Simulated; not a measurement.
# 3 C2H6 + 3 CH4 in a periodic box: molecular dynamics, part 2 of 3

Purpose: to see how the packed molecules move, order and perhaps react. The start is relaxed first. Runs: 30 steps of 0.5 fs under a Langevin thermostat at 400 K; 50 steps of 0.5 fs under a Nosé-Hoover thermostat at 400 K. The molecules were packed at random to 0.618 g/cm³.

DFT r2SCAN+D3(BJ), plane waves, PAW, scalar-relativistic, no spin polarisation. Earlier steps stand in the parts before.

## (4) Run 1

30 steps of 0.5 fs under a Langevin thermostat at 400 K, from the relaxed start.

Input file input.yaml:

```yaml
crystal:
  lattice:
    - [7.191966, 0.0, 0.0]
    - [0.0, 7.191966, 0.0]
    - [0.0, 0.0, 7.191966]
  atoms:
    - { symbol: C, position: [0.25238502, 0.63429307, 0.93904851] }
    - { symbol: C, position: [0.28282839, 0.4316558, 0.9953248] }
    - { symbol: H, position: [0.38479922, 0.70941046, 0.92777732] }
    - { symbol: H, position: [0.18271128, 0.64332953, 0.80475463] }
    - { symbol: H, position: [0.16607743, 0.70944092, 1.0406978] }
    - { symbol: H, position: [0.15001434, 0.35727425, 1.01212711] }
    - { symbol: H, position: [0.36527758, 0.35611756, 0.89048361] }
    - { symbol: H, position: [0.3568836, 0.422436, 1.12750985] }
    - { symbol: C, position: [0.62373871, 0.28204914, 0.46126618] }
    - { symbol: C, position: [0.77669512, 0.23236735, 0.322924] }
    - { symbol: H, position: [0.50082807, 0.33737581, 0.38974919] }
    - { symbol: H, position: [0.57817552, 0.16053515, 0.5414819] }
    - { symbol: H, position: [0.67198457, 0.386643, 0.56078366] }
    - { symbol: H, position: [0.89449948, 0.16836546, 0.39550417] }
    - { symbol: H, position: [0.72740898, 0.13467091, 0.21736593] }
    - { symbol: H, position: [0.82940506, 0.35539457, 0.25066859] }
    - { symbol: C, position: [0.24031167, 0.98491361, 0.56323729] }
    - { symbol: C, position: [0.23917179, 0.96270382, 0.35260235] }
    - { symbol: H, position: [0.23897397, 1.13057007, 0.6048306] }
    - { symbol: H, position: [0.11949538, 0.91774323, 0.62678081] }
    - { symbol: H, position: [0.36453064, 0.9210184, 0.62407253] }
    - { symbol: H, position: [0.25598731, 0.81712392, 0.31454095] }
    - { symbol: H, position: [0.10921773, 1.01182166, 0.29098382] }
    - { symbol: H, position: [0.35283164, 1.03961029, 0.28703909] }
    - { symbol: C, position: [0.6500889, 0.7546546, 0.26073557] }
    - { symbol: H, position: [0.78868532, 0.69902519, 0.23184371] }
    - { symbol: H, position: [0.55485286, 0.64027147, 0.29177931] }
    - { symbol: H, position: [0.59971833, 0.82960632, 0.13980005] }
    - { symbol: H, position: [0.65545093, 0.84916979, 0.37951536] }
    - { symbol: C, position: [0.77419452, 0.71368677, 0.75928481] }
    - { symbol: H, position: [0.80114483, 0.84851255, 0.82547095] }
    - { symbol: H, position: [0.80076977, 0.60224894, 0.85893649] }
    - { symbol: H, position: [0.86597185, 0.69668056, 0.63924762] }
    - { symbol: H, position: [0.63022815, 0.70690197, 0.71274245] }
    - { symbol: C, position: [0.13893904, 0.47541222, 0.48305455] }
    - { symbol: H, position: [0.27337448, 0.52471126, 0.53477636] }
    - { symbol: H, position: [0.05976439, 0.41484838, 0.59699835] }
    - { symbol: H, position: [0.16088072, 0.37011001, 0.37715957] }
    - { symbol: H, position: [0.06134491, 0.59235496, 0.42392256] }
basis:
  ecutwfc: 500.0
kpoints:
  mp_grid: { grid: [1, 1, 1] }
hamiltonian:
  xc: r2scan
  dispersion: d3bj
scf:
  occupations: { method: fermi_dirac, width: 0.05 }
  lower_state_search: "off"
md:
  timestep: 0.5
  n_steps: 30
  ensemble: nvt_langevin
  temperature: 400.0
  initial_velocities: maxwell_boltzmann
  seed: 58697
  friction: 0.02
```

Started as:

```console
$ dft run input.yaml --threads 1 --pin off --max-ram 3072MiB --backend cpu --events-out ev --progress --plain --runs-dir out
```

Output (excerpt; [...] marks lines left out):

```text
Warning: md: disabling space-group detection — thermal motion breaks the input geometry's symmetry, so no spatial operation reduces the k-mesh or symmetrises the density; time reversal is kept, so that k and −k are solved as one point where they differ and the mesh holds both, and exact [...]
Warning: the engine holds no damping parameters fitted to this dispersion correction and functional, so the run takes those fitted to r2scan beside the three-body term, which d3bj leaves out (hamiltonian.dispersion, under Limitations)
Warning: RAYON_NUM_THREADS=1 ignored (pool sized by the plan → 1); use --threads N
[...]
Pseudopotentials: kind: paw
[...]
Bands: 72, of which v1, the nominal top of the filled ones, is band 33 counted from 1 (32 counted from 0)
Symmetry: 1 space group operations
k-points: 1
[...]
SCF iter   1: F=-2752.764609 eV  HF=-2753.631501 eV  |F-HF|=8.67e-1  |Δ(HF+E_count)|=         —  Δρ=4.06e-3  dr2=3.94e-2  dr2_τ=2.18e0  ethr=1.77e-3  ⟨swp⟩=6.0  Hψ=356  notcnv=0  defer=11
[...]
md step     0: t =     0.00 fs  T =   389.7 K  F+E_penalty+E_count = -2752.79660096 eV  E_kin = 1.964752 eV  (9 SCF iters)
[...]
md step     6: t =     3.00 fs  T =   244.8 K  F+E_penalty+E_count = -2751.90359086 eV  E_kin = 1.234160 eV  (5 SCF iters)
[...]
md step     7: t =     3.50 fs  T =   234.9 K  F+E_penalty+E_count = -2751.86786357 eV  E_kin = 1.184277 eV  (5 SCF iters)
[...]
```

## (5) The output, continued: dynamics from the start

Output, continued (excerpt; [...] marks lines left out):

```text
[...]
md step     8: t =     4.00 fs  T =   246.7 K  F+E_penalty+E_count = -2751.86980161 eV  E_kin = 1.243798 eV  (5 SCF iters)
[...]
md step    13: t =     6.50 fs  T =   196.0 K  F+E_penalty+E_count = -2751.53265123 eV  E_kin = 0.987985 eV  (5 SCF iters)
[...]
md step    18: t =     9.00 fs  T =   247.6 K  F+E_penalty+E_count = -2751.71958009 eV  E_kin = 1.248184 eV  (5 SCF iters)
[...]
  atom   3  H      0.63181324     0.32042761    -0.76125925
  atom   4  H      0.52764998     0.80091851    -0.28524309
  atom   5  H     -0.26478219    -0.19333859    -0.00348234
  atom   6  H      0.13897375    -0.05587842     0.32393070
  atom   7  H      0.16054230     0.08415217    -0.64973898
  atom   8  H     -0.24422212    -0.59913654     0.29083315
[...]
--- MD trajectory: 30 steps, t = 0.0 → 15.0 fs ---
  final state: T = 301.9 K   F+E_penalty+E_count = -2751.85041955 eV   E_kin = 1.521836 eV
```

Run time: 14 min. Hardware: 1 thread of Arm Neoverse V1, shared host; peak memory 1 GiB.

## (6) What the atoms did

One step in 3; energies are changes from step 0; msd is the mean square displacement from the start, the centre of mass held:

```
time (fs)  T (K)  potential energy change (meV/atom)  msd H (Å²)  msd C (Å²)
      0.0    390                                 0.0       0.000       0.000
      1.5    341                                10.0       0.002       0.000
      3.0    245                                22.9       0.007       0.001
      4.5    257                                23.7       0.012       0.001
      6.0    222                                29.1       0.017       0.002
      7.5    166                                36.5       0.021       0.003
      9.0    248                                27.6       0.024       0.003
     10.5    341                                14.5       0.026       0.004
     12.0    340                                17.7       0.031       0.004
     13.5    256                                28.9       0.037       0.005
     15.0    302                                24.3       0.043       0.006
```

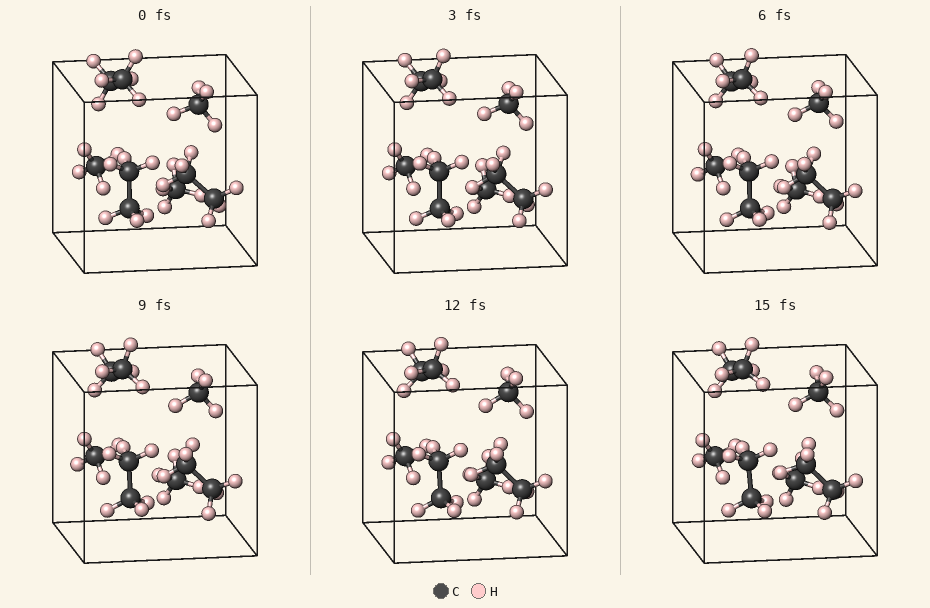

The system at six times, viewed slightly off an axis. Each atom of the cell is drawn once. Atoms are followed across the cell's faces. Sticks are the contacts of the first frame, kept unless stretched by 40 %.

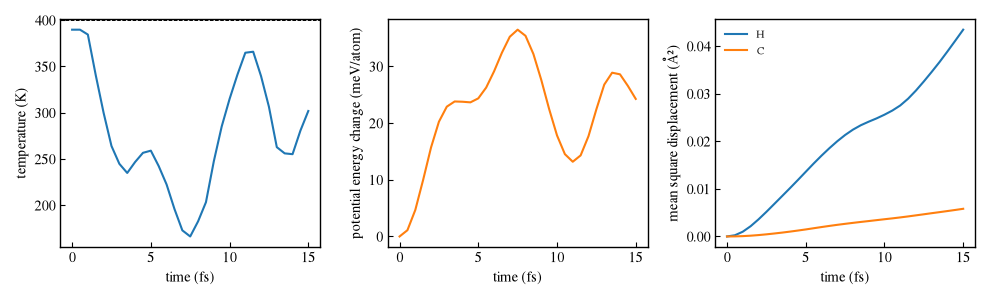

Time series of the run, each on its own scale. The dashed line is the set temperature.

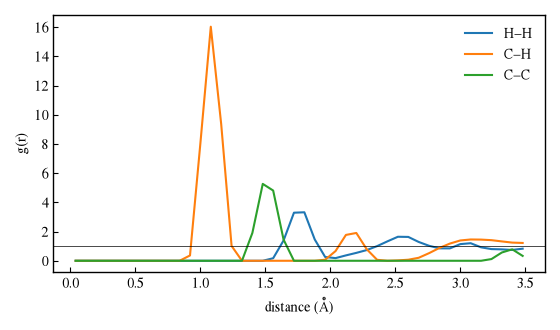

Pair distribution functions over the second half of the run, in bins of 0.08 Å, lightly smoothed, out to 3.6 Å.

First peaks of g(r) (not always the tallest), and, where a minimum follows, the mean number of second-named atoms round a first-named one up to the next minimum:

```
pair  peak (Å)  height  minimum (Å)  neighbours
 H–H      1.80     3.3         2.04         2.5
 C–H      1.08    16.0         1.32         3.3
 C–C      1.48     5.3         1.72         0.7
```

## (7) Snapshots as a file

Extended XYZ, with forces in eV/Å:

```xyz
39
Lattice="7.192 0.000 0.000 0.000 7.192 0.000 0.000 0.000 7.192" Properties=species:S:1:pos:R:3:forces:R:3 pbc="T T T" time_fs=7.5 T=166 dE=1.4226
C     1.839    4.529    6.734    0.619    2.137    1.028
C     2.033    3.120    7.160    1.549   -0.918   -0.693
H     2.781    5.106    6.530   -0.674   -0.746    0.477
H     1.207    4.786    5.909   -0.359   -0.793   -0.775
H     1.329    5.036    7.551    0.101    0.427    0.195
H     1.127    2.580    7.240   -1.211   -0.706   -0.727
H     2.761    2.630    6.466   -0.717   -0.129    0.677
H     2.364    2.971    8.190    0.731    0.645   -0.147
C     4.486    1.997    3.311    1.208   -0.132    0.215
C     5.529    1.719    2.307    1.575   -1.731   -2.204
H     3.629    2.242    2.769   -1.631    0.969   -0.103
H     4.294    1.181    3.947   -0.442   -1.286    0.625
H     4.920    2.738    3.959   -0.507    0.887    0.267
H     6.375    1.151    2.725    0.020    0.683    0.142
H     5.267    1.001    1.446   -0.265    1.245    1.043
H     5.877    2.669    1.869    0.119   -0.629    0.029
C     1.716    7.048    4.059    0.034    0.875    0.421
C     1.751    6.927    2.541    0.870    2.117    0.059
H     1.672    8.087    4.397    0.239    0.090   -0.214
H     0.837    6.636    4.519   -0.448   -0.617   -0.022
H     2.588    6.607    4.565   -0.206    0.017   -0.414
H     1.992    5.941    2.295    0.265   -1.436   -0.620
H     0.837    7.225    2.004    0.220   -0.094    0.460
H     2.591    7.587    2.147   -1.001   -0.847    0.294
C     4.705    5.439    1.840   -1.992   -3.060    1.487
H     5.550    4.705    1.685   -0.594    1.658    0.027
H     3.863    4.707    2.226    1.327    1.199   -0.974
H     4.271    5.945    1.003    0.284   -0.028   -0.731
H     4.704    6.126    2.668    0.962    0.222    0.219
C     5.579    5.138    5.539   -0.828    1.946   -0.612
H     5.745    6.152    5.975   -0.335   -0.980    0.143
H     5.712    4.326    6.196    0.180   -0.680    1.008
H     6.282    5.085    4.753    0.809   -0.339   -0.887
H     4.593    5.091    5.063    0.154    0.056    0.291
C     0.977    3.478    3.464    0.816    0.978    0.032
H     2.005    3.774    3.825   -1.263    0.290   -0.372
H     0.458    3.028    4.301   -0.246    0.005   -0.103
H     1.173    2.764    2.704   -0.075   -0.959   -0.469
H     0.378    4.268    2.943    0.713   -0.337    0.927
39
Lattice="7.192 0.000 0.000 0.000 7.192 0.000 0.000 0.000 7.192" Properties=species:S:1:pos:R:3:forces:R:3 pbc="T T T" time_fs=15.0 T=302 dE=0.9462
C     1.873    4.584    6.757   -1.090   -1.391    0.286
C     2.049    3.102    7.164    0.183    0.938    0.792
H     2.808    5.061    6.591    0.632    0.320   -0.761
H     1.150    4.553    5.943    0.528    0.801   -0.285
H     1.430    5.152    7.575   -0.265   -0.193   -0.004
H     1.090    2.583    7.105    0.139   -0.056    0.324
H     2.786    2.528    6.623    0.161    0.084   -0.650
H     2.440    3.154    8.177   -0.244   -0.599    0.291
C     4.474    1.977    3.319   -0.478    0.659    0.896
C     5.531    1.735    2.257    0.214    1.345    0.899
H     3.477    2.299    2.934    0.767   -0.666   -0.034
H     4.365    1.068    3.948   -0.216    0.739   -0.168
H     4.749    2.866    3.941    0.077   -0.934   -0.050
H     6.423    1.296    2.698   -0.214   -0.631   -0.101
H     5.109    1.192    1.446    0.147   -0.553   -0.764
H     5.912    2.706    1.956   -0.194    0.019   -0.653
C     1.683    7.049    4.091   -0.624   -0.021   -1.145
C     1.803    6.930    2.538    0.566   -0.748    0.879
H     1.630    8.089    4.384   -0.177    0.240    0.061
H     0.798    6.530    4.460    0.039    0.109    0.005
H     2.527    6.644    4.611    0.585   -0.363    0.085
H     2.176    5.936    2.212   -0.595    0.626    0.366
H     0.891    7.169    2.010   -0.363   -0.064    0.024
H     2.546    7.624    2.194    0.408    0.388   -0.250
C     4.661    5.410    1.836    1.415    1.181    0.184
H     5.547    4.883    1.593    0.470   -1.339   -0.239
H     3.889    4.876    2.297   -0.808   -1.178    0.417
H     4.351    5.861    0.921   -0.465    0.636   -0.255
H     5.064    6.111    2.558   -0.505    0.638   -0.052
C     5.569    5.189    5.562    0.746   -0.513    0.519
H     5.663    6.088    6.164    0.069    0.480   -0.624
H     5.754    4.426    6.333   -0.381   -0.271   -0.591
H     6.324    5.070    4.779   -0.080    0.379    0.406
H     4.607    5.106    5.083   -0.378   -0.073    0.211
C     0.972    3.501    3.445   -0.226   -1.217   -0.407
H     1.891    3.908    3.752    1.273    0.075    0.826
H     0.378    3.108    4.240   -0.042   -0.241    0.830
H     1.139    2.670    2.748   -0.214    0.748   -0.114
H     0.453    4.343    3.085   -0.858    0.648   -1.157
```

Reading of run 1. Against a set 400 K the second half averages 280 K with a spread of 59 K (in equilibrium 39 atoms would scatter by about 52 K, over a far longer run); 24 meV/atom has gone into potential energy, and a thermostat that acts over some 50 fs has not made it up in 15 fs. Over the second half H atoms stand 0.2 Å (root mean square) from where they began, and the farthest move is 0.4 Å.

## (8) Run 2

50 steps of 0.5 fs under a Nosé-Hoover thermostat at 400 K, starting from the last frame of an earlier run, with new velocities.

Input file input.yaml:

```yaml
crystal:
  lattice:
    - [7.191966, 0.0, 0.0]
    - [0.0, 7.191966, 0.0]
    - [0.0, 0.0, 7.191966]
  atoms:
    - { symbol: C, position: [0.26043946, 0.6373928, 0.93954923] }
    - { symbol: C, position: [0.28489779, 0.43127663, 0.99607361] }
    - { symbol: H, position: [0.39040191, 0.70373758, 0.9165014] }
    - { symbol: H, position: [0.15988005, 0.63299925, 0.82636321] }
    - { symbol: H, position: [0.19884048, 0.71628117, 1.05329333] }
    - { symbol: H, position: [0.15152079, 0.35915185, 0.98786481] }
    - { symbol: H, position: [0.38737478, 0.35150703, 0.92088609] }
    - { symbol: H, position: [0.33929273, 0.43853439, 1.13691276] }
    - { symbol: C, position: [0.62206885, 0.27489267, 0.46143706] }
    - { symbol: C, position: [0.76908654, 0.24127872, 0.31386705] }
    - { symbol: H, position: [0.48345358, 0.31959559, 0.40793329] }
    - { symbol: H, position: [0.60691446, 0.14842961, 0.54889391] }
    - { symbol: H, position: [0.66037032, 0.39852312, 0.54797177] }
    - { symbol: H, position: [0.89305863, 0.18026039, 0.37512962] }
    - { symbol: H, position: [0.71040615, 0.16568421, 0.20103828] }
    - { symbol: H, position: [0.82208551, 0.37625679, 0.27204009] }
    - { symbol: C, position: [0.23405339, 0.98017888, 0.56879687] }
    - { symbol: C, position: [0.2507243, 0.96363222, 0.35290266] }
    - { symbol: H, position: [0.22667833, 1.12476877, 0.60957465] }
    - { symbol: H, position: [0.11095522, 0.90802521, 0.62007742] }
    - { symbol: H, position: [0.35137558, 0.9237757, 0.64112425] }
    - { symbol: H, position: [0.30258125, 0.82532642, 0.30754636] }
    - { symbol: H, position: [0.123858, 0.99683417, 0.27954943] }
    - { symbol: H, position: [0.35406505, 1.06002471, 0.30504454] }
    - { symbol: C, position: [0.64801304, 0.75221474, 0.25529494] }
    - { symbol: H, position: [0.77130712, 0.67889409, 0.22151531] }
    - { symbol: H, position: [0.540734, 0.67797148, 0.31944331] }
    - { symbol: H, position: [0.60504647, 0.81487199, 0.12801788] }
    - { symbol: H, position: [0.7041414, 0.8497223, 0.35563315] }
    - { symbol: C, position: [0.77427454, 0.72148105, 0.77337485] }
    - { symbol: H, position: [0.7874304, 0.84655802, 0.85712653] }
    - { symbol: H, position: [0.79998417, 0.61536751, 0.88050699] }
    - { symbol: H, position: [0.87937168, 0.70492463, 0.66455619] }
    - { symbol: H, position: [0.64051359, 0.70991822, 0.70681998] }
    - { symbol: C, position: [0.1351322, 0.48676709, 0.47894996] }
    - { symbol: H, position: [0.2629305, 0.54343193, 0.52174539] }
    - { symbol: H, position: [0.05249197, 0.43221265, 0.58957246] }
    - { symbol: H, position: [0.15834121, 0.37124921, 0.3820244] }
    - { symbol: H, position: [0.06294632, 0.60386983, 0.42896206] }
basis:
  ecutwfc: 500.0
kpoints:
  mp_grid: { grid: [1, 1, 1] }
hamiltonian:
  xc: r2scan
  dispersion: d3bj
scf:
  occupations: { method: fermi_dirac, width: 0.05 }
  lower_state_search: "off"
md:
  timestep: 0.5
  n_steps: 50
  ensemble: nvt_nose_hoover
  temperature: 400.0
  initial_velocities: maxwell_boltzmann
  seed: 224664
  nose_hoover: { tau: 50.0, chain_length: 1 }
```

Started as:

```console
$ dft run input.yaml --threads 1 --pin off --max-ram 3072MiB --backend cpu --events-out ev --progress --plain --runs-dir out
```

Output (excerpt; [...] marks lines left out):

```text
Warning: md: disabling space-group detection — thermal motion breaks the input geometry's symmetry, so no spatial operation reduces the k-mesh or symmetrises the density; time reversal is kept, so that k and −k are solved as one point where they differ and the mesh holds both, and exact [...]
Warning: the engine holds no damping parameters fitted to this dispersion correction and functional, so the run takes those fitted to r2scan beside the three-body term, which d3bj leaves out (hamiltonian.dispersion, under Limitations)
Warning: RAYON_NUM_THREADS=1 ignored (pool sized by the plan → 1); use --threads N
[...]
[... 1 set-up line as earlier in the session ...]
[...]
Bands: 72, of which v1, the nominal top of the filled ones, is band 33 counted from 1 (32 counted from 0)
[... 1 set-up line as earlier in the session ...]
k-points: 1
[...]
SCF iter   1: F=-2751.816902 eV  HF=-2752.732709 eV  |F-HF|=9.16e-1  |Δ(HF+E_count)|=         —  Δρ=4.03e-3  dr2=4.00e-2  dr2_τ=2.30e0  ethr=1.77e-3  ⟨swp⟩=6.0  Hψ=356  notcnv=0  defer=11
[...]
md step     0: t =     0.00 fs  T =   400.0 K  F+E_penalty+E_count = -2751.85041968 eV  E_kin = 1.964752 eV  conserved = -2749.88566770 eV  (8 SCF iters)
[...]
md step     1: t =     0.50 fs  T =   402.2 K  F+E_penalty+E_count = -2751.85977172 eV  E_kin = 1.975486 eV  conserved = -2749.88428587 eV  (7 SCF iters)
[...]
SCF iter   1: F=-2751.814360 eV  HF=-2751.819920 eV  |F-HF|=5.56e-3  |Δ(HF+E_count)|=         —  Δρ=3.44e-3  dr2=2.03e-2  dr2_τ=4.84e-3  ethr=2.96e-5  ⟨swp⟩=2.0  Hψ=210  notcnv=0
[...]
```

## (9) More of the same log: dynamics from the last frame of the run before

The log, continued (excerpt; [...] marks lines left out):

```text
[...]
SCF iter   2: F=-2751.817507 eV  HF=-2751.817539 eV  |F-HF|=3.27e-5  |Δ(HF+E_count)|=   2.38e-3  Δρ=1.71e-3  dr2=4.31e-3  dr2_τ=3.27e-4  ethr=2.96e-5  ⟨swp⟩=2.0  Hψ=64  notcnv=0
[...]
md step     2: t =     1.00 fs  T =   394.2 K  F+E_penalty+E_count = -2751.81823507 eV  E_kin = 1.936452 eV  conserved = -2749.88178163 eV  (7 SCF iters)
[...]
  atom   4  H     -0.53171010     0.73425467    -0.92679018
  atom   5  H     -0.17126668     0.10638973     0.30563594
  atom   6  H      0.87088585     0.65564974     0.26989724
  atom   7  H     -0.71230973     0.18380253     0.00746093
  atom   8  H     -0.10406639    -0.38978936     0.04318535
[...]
--- MD trajectory: 50 steps, t = 0.0 → 25.0 fs ---
  final state: T = 331.9 K   F+E_penalty+E_count = -2751.45841795 eV   E_kin = 1.630174 eV
  conserved energy: peak-to-peak 9.819e-3 eV (2.518e-4 eV/atom) over 25.0 fs
```

Run time: 18 min. Hardware: 1 thread of Arm Neoverse V1, shared host; peak memory 1.1 GiB.

[end of part 2 of 3]
